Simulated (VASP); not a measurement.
# How uniaxial stress along [0001] changes Ru

How do stress and energy of Ru follow uniaxial stress along [0001]?

Method: PBEsol; plane waves and PAW (Ru_pv), in the first sound run; inputs show where later runs differ, in VASP 6.6.1.

## (1) Set-up

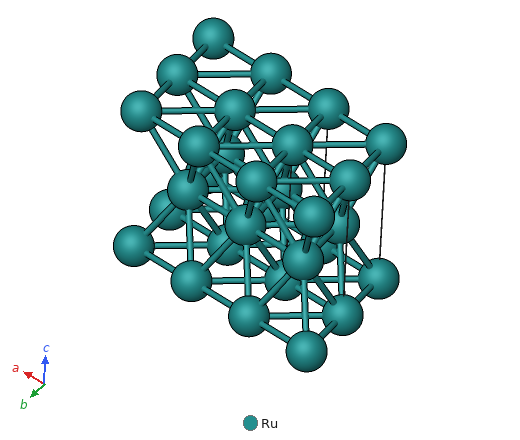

Start, viewed from a free direction; ruthenium teal. 3×2×1 cells are drawn. Some periodic images of atoms are drawn too.

## (2) Relax the crystal, PBEsol

The series starts from the cell that this level prefers, so that zero strain is near zero stress.

This step took 2 runs in a row; the last is shown.

Level: PBEsol; plane waves and PAW (Ru_pv).

Input file INCAR:

```
SYSTEM = Ru
PREC = Accurate
ENCUT = 450
EDIFF = 1E-07
NELM = 120
ISMEAR = 1
SIGMA = 0.15
LREAL = .FALSE.
ALGO = Normal
GGA = PS
NBANDS = 20
LASPH = .TRUE.
LORBIT = 11
LWAVE = .FALSE.
LCHARG = .FALSE.
KPAR = 8
IBRION = 2
NSW = 40
ISIF = 3
EDIFFG = -0.005
POTIM = 0.4
```

Input file POSCAR:

```
Ru
1.0
    2.6904849033      0.0000000000      0.0000000000
   -1.3452424516      2.3300282747      0.0000000000
    0.0000000000      0.0000000000      4.2469971279
Ru
2
Direct
    0.0000000000      0.0000000000      0.0000000000
    0.3333333333      0.6666666667      0.5000000000
```

Input file KPOINTS:

```
Automatic mesh
0
Gamma
25 25 14
0 0 0
```

Potentials, in the order of the species: Ru_pv (PBE family, release 64).

Command:

```bash
$ mpirun -np 8 vasp_std
```

The program printed:

```text
[banner, memory and clock lines left out]
running    8 mpi-ranks, on    1 nodes
[...]
|                                                                             |
|           W    W    AA    RRRRR   N    N  II  N    N   GGGG   !!!           |
|           W    W   A  A   R    R  NN   N  II  NN   N  G    G  !!!           |
|           W    W  A    A  R    R  N N  N  II  N N  N  G       !!!           |
|           W WW W  AAAAAA  RRRRR   N  N N  II  N  N N  G  GGG   !            |
|           WW  WW  A    A  R   R   N   NN  II  N   NN  G    G                |
|           W    W  A    A  R    R  N    N  II  N    N   GGGG   !!!           |
|                                                                             |
|     For optimal performance we recommend to set                             |
|       NCORE = 2 up to number-of-cores-per-socket                            |
|     NCORE specifies how many cores store one orbital (NPAR=cpu/NCORE).      |
|     This setting can greatly improve the performance of VASP for DFT.       |
[...]
|     You enforced a specific xc type in the INCAR file but a different       |
|     [... a line on the potential file left out ...]
|     I HOPE YOU KNOW WHAT YOU ARE DOING!                                     |
|                                                                             |

 LDA part: xc-table for (Slater+PW92), standard interpolation
 POSCAR, INCAR and KPOINTS ok, starting setup
[...]
entering main loop
       N       E                     dE             d eps       ncg     rms          rms(c)
DAV:   1     0.263570375454E+03    0.26357E+03   -0.15699E+04 20824   0.138E+03
DAV:   2    -0.163578757323E+02   -0.27993E+03   -0.27219E+03 21420   0.435E+02
DAV:   3    -0.218848912720E+02   -0.55270E+01   -0.54830E+01 24012   0.684E+01
DAV:   4    -0.219300650452E+02   -0.45174E-01   -0.45119E-01 25556   0.597E+00
[...]
DAV:  10    -0.203424910059E+02    0.16782E-04   -0.19016E-04 23364   0.140E-01    0.258E-02
DAV:  11    -0.203424929310E+02   -0.19251E-05   -0.49326E-06 24200   0.211E-02    0.157E-03
DAV:  12    -0.203424928906E+02    0.40407E-07   -0.25942E-07 21120   0.472E-03
   1 F= -.20342493E+02 E0= -.20342584E+02  d E =-.203425E+02
[...]
reached required accuracy - stopping structural energy minimisation
```

The job ended after 15 s (8 MPI ranks of Intel Xeon 6975P-C (Granite Rapids), shared host; peak memory 2.1 GiB; 2 min of CPU time).

Lines that name or quote the potential files are left out of all logs, and their timing lines are given in words.

Parts of OUTCAR (step 2):

```text
  Total        0.0009592      0.0009592      0.0036007      0.0000000      0.0000000      0.0000000
  in kB        0.0577212      0.0577212      0.2166817      0.0000000      0.0000000      0.0000000
  external PRESSURE =       0.1107080 kB  Pullay stress =       0.0000000 kB

 POSITION                                       TOTAL-FORCE (eV/Angst)
 -----------------------------------------------------------------------------------
      0.00000      0.00000      0.00000        -0.000000     -0.000000      0.000000
     -0.00000      1.55335      2.12350         0.000000      0.000000      0.000000
 -----------------------------------------------------------------------------------
    total drift:                                0.000000     -0.000000     -0.000000

  FREE ENERGIE OF THE ION-ELECTRON SYSTEM (eV)
  ---------------------------------------------------
  free  energy   TOTEN  =       -20.3424928906 eV

  energy  without entropy=      -20.3427655110  energy(sigma->0) =      -20.34258376

 reached required accuracy - stopping structural energy minimisation

[... 3 further parts left out ...]
[key lines of the parts left out:]
E-fermi :  13.0489
```

Read from the output:

* energy(sigma→0) of the program: -20.3426 eV
* stress, compression positive: xx, yy, zz 0.01, 0.01, 0.02 GPa
* volume: 26.624 Å³
* ionic steps: 1

## (3) Strain across the axis, PBEsol

One member in full: the axis is strained by -2 %, and the two directions across it are strained alike until their mean stress is under 0.012 GPa or five steps are spent.

This step took 4 runs, each at a new trial strain with the atoms of the one before; the last is shown.

Level: PBEsol; plane waves and PAW (Ru_pv).

INCAR, as its differences from that of step 2:

```diff
@@ -15,7 +15,7 @@
 LCHARG = .FALSE.
-KPAR = 8
-IBRION = 2
-NSW = 40
-ISIF = 3
-EDIFFG = -0.005
-POTIM = 0.4
+KPAR = 2
+IBRION = 1
+NSW = 25
+ISIF = 2
+EDIFFG = -0.004
+POTIM = 0.3
```

Input file POSCAR:

```
Ru
1.0
    2.7038822820      0.0000000000      0.0000000000
   -1.3519411410      2.3416307450      0.0000000000
    0.0000000000      0.0000000000      4.1620571850
Ru
2
Direct
    0.0000000000      0.0000000000      0.0000000000
    0.3333333333      0.6666666667      0.5000000000
```

KPOINTS is that of step 2.

Command:

```bash
$ mpirun -np 2 vasp_std
```

The program printed:

```text
[banner, memory and clock lines left out]
running    2 mpi-ranks, on    1 nodes
[...]
[... a notice as in an earlier step ...]

 LDA part: xc-table for (Slater+PW92), standard interpolation
 POSCAR, INCAR and KPOINTS ok, starting setup
[...]
entering main loop
       N       E                     dE             d eps       ncg     rms          rms(c)
DAV:   1     0.263378073374E+03    0.26338E+03   -0.15658E+04 20824   0.138E+03
DAV:   2    -0.163086179043E+02   -0.27969E+03   -0.27182E+03 21464   0.435E+02
DAV:   3    -0.218415090456E+02   -0.55329E+01   -0.54930E+01 23952   0.685E+01
DAV:   4    -0.218861234475E+02   -0.44614E-01   -0.44575E-01 25932   0.596E+00
[...]
DAV:  11    -0.203205099440E+02   -0.16866E-05   -0.63366E-06 24064   0.244E-02    0.198E-03
DAV:  12    -0.203205098304E+02    0.11363E-06   -0.32396E-07 23208   0.523E-03    0.131E-03
DAV:  13    -0.203205097474E+02    0.83007E-07   -0.18808E-08 14676   0.147E-03
   1 F= -.20320510E+02 E0= -.20320755E+02  d E =-.203205E+02
 BRION: g(F)=  0.495E-49 g(S)=  0.000E+00
 reached required accuracy - stopping structural energy minimisation
```

Run time: 40 s. Hardware: 2 MPI ranks; peak memory 0.53 GiB.

From OUTCAR (step 3):

```text
  Total       -0.0001690     -0.0001690      2.1554747     -0.0000000      0.0000000      0.0000000
  in kB       -0.0102771     -0.0102771    131.0506822     -0.0000000      0.0000000      0.0000000
  external PRESSURE =      43.6767093 kB  Pullay stress =       0.0000000 kB

 POSITION                                       TOTAL-FORCE (eV/Angst)
 -----------------------------------------------------------------------------------
      0.00000      0.00000      0.00000        -0.000000      0.000000      0.000000
     -0.00000      1.56109      2.08103         0.000000     -0.000000      0.000000
 -----------------------------------------------------------------------------------
    total drift:                                0.000000     -0.000000     -0.000000

  FREE ENERGIE OF THE ION-ELECTRON SYSTEM (eV)
  ---------------------------------------------------
  free  energy   TOTEN  =       -20.3205097474 eV

  energy  without entropy=      -20.3212448636  energy(sigma->0) =      -20.32075479

[... 2 parts as in an earlier step ...]

[... 2 further parts left out ...]
[key lines of the parts left out:]
E-fermi :  13.2560
```

This run gave:

```
energy(sigma→0) of the program : -20.3208 eV
stress, compression positive   : xx, yy, zz 0.00, 0.00, 13.11 GPa
ionic steps                    : 1
```

## (4) The table

The other members went through these steps as far as the tables show, with the same cutoff and, step by step, the same mesh; 31 runs are not shown. The session took 0.81 core hours (wall time by ranks) on a shared machine.

```csv
strain along the axis (%),strain across the axis (%),"stress along the axis, tension positive (GPa)",energy above the unstrained row (meV/atom)
-2.000,0.498,-13.105,10.915
-1.500,0.365,-9.707,6.105
-1.000,0.240,-6.390,2.711
-0.500,0.119,-3.156,0.694
0,0.000,-0.022,0.000
0.500,-0.113,3.038,0.581
1.000,-0.224,?,?
1.500,-0.330,8.910,5.412
2.000,-0.430,11.758,9.597
```

## (5) Stress from the known rows

A least-squares parabola through the 8 rows shown, with e the strain in %: stress = − 0.1642 e² + 6.211 e − 0.02049 (GPa), r.m.s. residual 0.0092 GPa.

At e = 1 this predicts 6.026 GPa.

## (6) Checking the prediction

The calculation gives 6.005 GPa, so the prediction is 0.021 GPa too high, more than twice the residual of the fit.

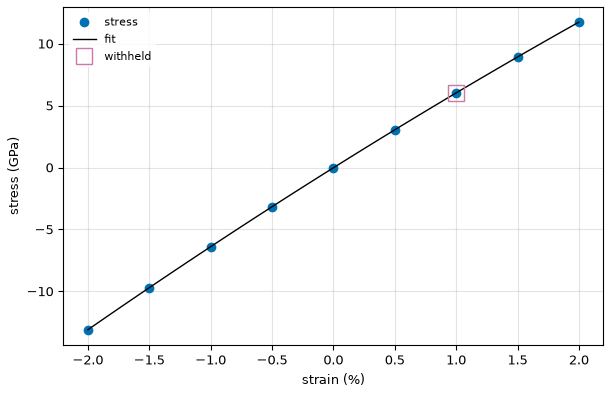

The rows, the fit and the withheld row.

Slopes at zero strain, from cubics through all rows: strain ratio -0.232, stress over strain 619 GPa.

## (7) Outcome

```json
{"error of the predicted stress": "0.021 GPa", "Poisson ratio": "0.232", "Young's modulus along the axis": "619 GPa"}
```

As a check, the curvature of the energy gives 615 GPa for the same modulus (energy per volume = E/2 × strain²), 1 % from the slope of the stress. The energy also has a linear term worth 0.12 GPa that the stress column lacks, a mark of the finite basis or of the smearing. These are static values: temperature and zero-point motion are left out. In a metal the slopes also depend on mesh and smearing, which were held through the series.

[Lines on the potential files, build, host, timing and source positions are cut from VASP's logs without a mark.]

[Logs are printed without paths, hosts, clocks, repeated set-up lines and the standing remarks that a program may print on its own settings, such as how far it seeks lower states.]

[Hosts, paths, dates, database ids (printed as entryN), source tags and the programs' standing remarks are cut or masked in the printed files.]

[In band tables of VASP the shares of atoms and orbitals are scaled to a sum of 1 inside the atoms' spheres.]
